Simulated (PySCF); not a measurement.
**C5H8, SMILES `C1C2CC1C2`: what the electrons do**

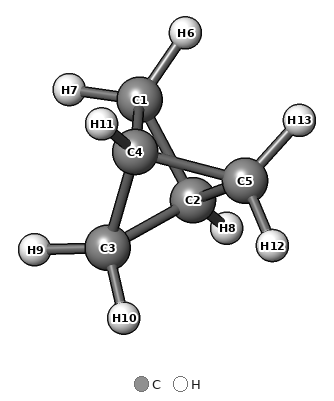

The molecule, with its atoms numbered as below. No frequency check shows the geometry to be a minimum.

Coordinates in Å:

```
C1      -0.3153   -1.1826   -0.0017
C2       0.0001   -0.0016    0.9297
C3      -0.8666    0.8643    0.0014
C4      -0.0001    0.0016   -0.9296
C5       1.1818    0.3182    0.0001
H6       0.3916   -2.0101   -0.0023
H7      -1.3402   -1.5484   -0.0018
H8       0.0004   -0.0040    2.0147
H9      -1.9366    0.6660    0.0006
H10     -0.6708    1.9349    0.0023
H11     -0.0002    0.0040   -2.0145
H12      1.5450    1.3441    0.0017
H13      2.0111   -0.3865   -0.0002
```

### 1. Bonding charge

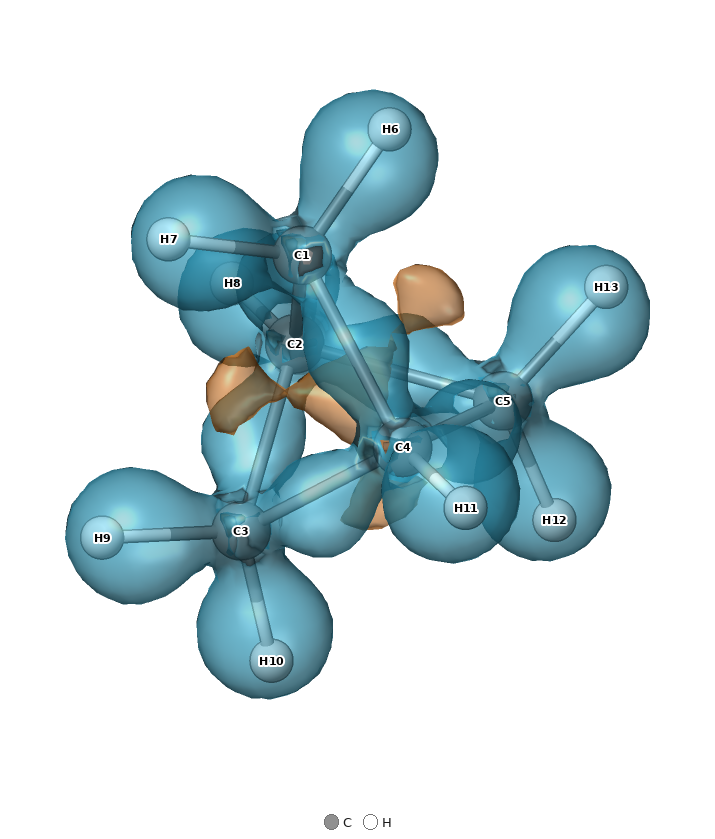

Deformation density (molecule less spherical, spin-averaged free atoms at the same positions), surfaces at ±0.15 e/Å³; light blue: gain, orange: loss.

Level of theory: PBE/def2-SVP (PySCF), at a geometry from GFN2-xTB.

> Describe the bonding that the map shows.

C2–H8 and C4–H11: +0.67 e/Å³ at the bond critical point (bond length 1.08 Å, Mayer order 1.0). C1–H7, C5–H13, C3–H9, C1–H6 and 2 more like them: +0.66 e/Å³ at the bond critical point (bond length 1.09 Å, Mayer order 0.9). C4–C5, C1–C2, C3–C4, C2–C3 and 2 more like them: +0.38 e/Å³ at the bond critical point (bond length 1.54 Å, Mayer order 1.0). In all, 2.6 electrons gather in the regions of gain relative to the promolecule.

> Where do the Hirshfeld charges lie?

The highest Hirshfeld charge is on H8 and H11 (+0.03 e), the lowest on C1, C3 and C5 (−0.07 e).

```tsv
atom	charge (e)
C1	−0.07
C2	−0.01
C3	−0.07
C4	−0.01
C5	−0.07
H6	+0.03
H7	+0.03
H8	+0.03
H9	+0.03
H10	+0.03
H11	+0.03
H12	+0.03
H13	+0.03
```

### 2. Bond critical points

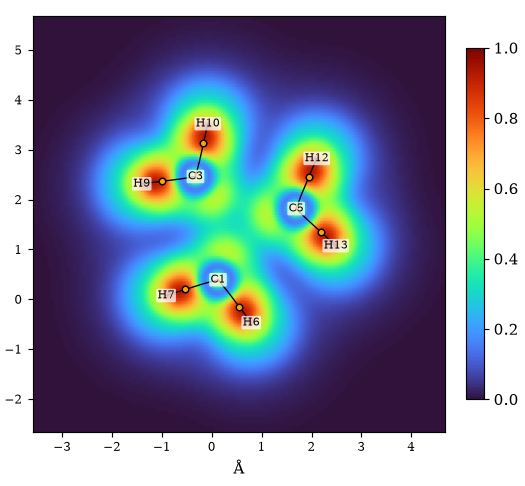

Localised orbital locator (LOL) in a plane through 9 of the atoms, with bond paths and bond critical points (dots).

> What values does LOL take at the bond critical points in this plane?

C1–H7, C5–H13, C3–H9, C1–H6 and 2 more like them: about 0.88. Values above 0.5 mark slow, localised electrons, as in shared pairs; low values at a critical point mark a polar or closed-shell contact whose critical point lies between the shells.

> Where along C1–H7 does the critical point lie?

0.68 Å from C1 and 0.41 Å from H7.

### 3. Electrostatic potential

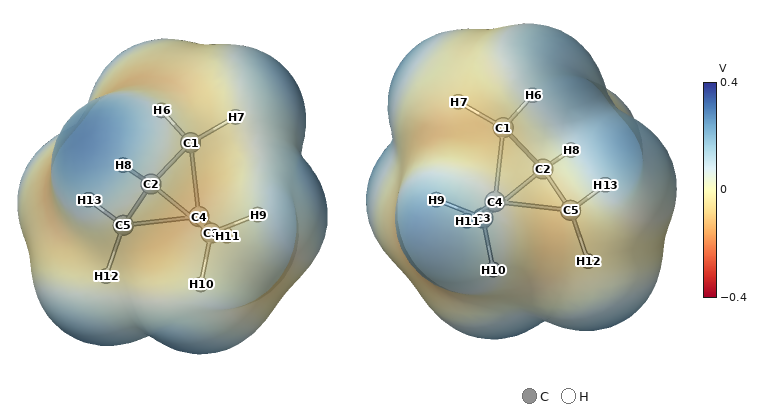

Electrostatic potential on the surface of electron density 0.001 a.u. (back view left, front view right).

> Where are the extremes of the potential on the surface?

Highest: 0.30 V, 1.4 Å from H8, and at like points elsewhere. Further maxima include 0.26 V, 1.4 Å from H10; 0.26 V, 1.4 Å from H6, and at like points elsewhere. Lowest: −0.12 V, off the C2–C3 bond (2.0 to 2.1 Å from its atoms), and at like points elsewhere. The surface is sampled at points, so like sites can differ by a few per cent and only the strongest of them is named.

### 4. In an electric field

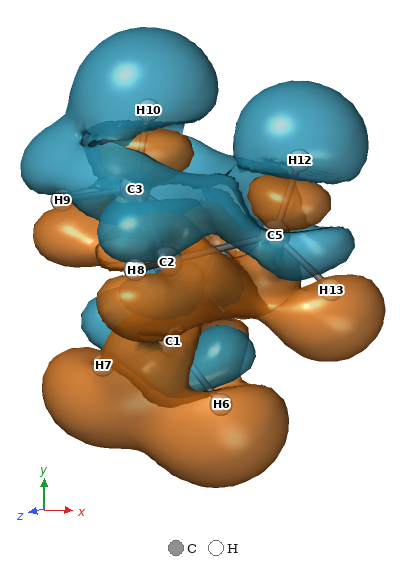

Change of the electron density in a uniform field of 0.10 V/Å, surfaces at ±0.0005 e/Å³ (light blue: gain, orange: loss).

Method: HF/aug-cc-pVDZ; geometry: GFN2-xTB; program: PySCF.

> Along which Cartesian direction does the field point?

Along −y: electrons gather on the +y side, against the field.

> What dipole is induced, and what polarisability does it imply?

The induced dipole is 0.28 D (along the field); α along this axis, from the fields in both directions, is 55 bohr³ (8.1 Å³).

> Which atoms gain and lose the most charge?

Electrons gather most on H10 (Hirshfeld charge changes by −0.004 e) and leave C1 most (+0.004 e); 0.029 electrons are displaced in all.

### 5. Localised orbitals

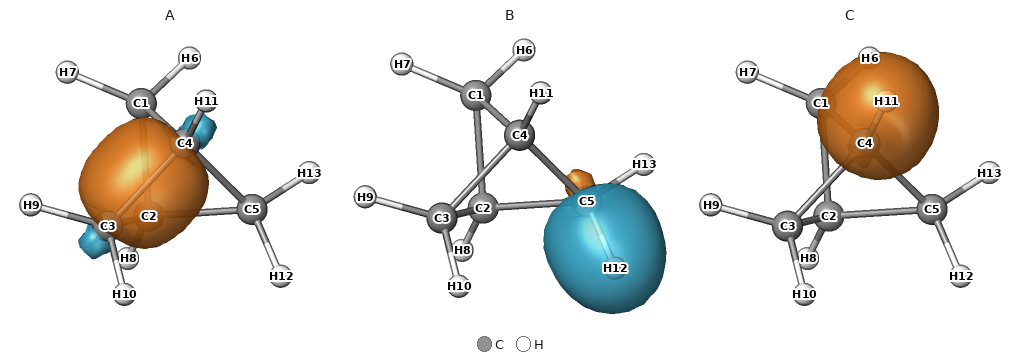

Pipek–Mezey orbitals, occupied; each surface holds about 70 % of the orbital's density. Energies are diagonal elements of the Fock matrix.

Level of theory: ωB97X/def2-TZVP (PySCF), at a geometry from GFN2-xTB.

> Name the orbitals, with their atomic make-up and energies.

By panel:
- A: σ bond C3–C4 (C3 50 %, C4 49 %; −16.2 eV)
- B: σ bond C5–H12 (C5 55 %, H12 45 %; −16.1 eV)
- C: σ bond C4–H11 (C4 56 %, H11 44 %; −16.6 eV)

The PySCF runs shown took 13 s, 6.4 s and 30 s on 1 thread of Arm Neoverse V2 (shared host).
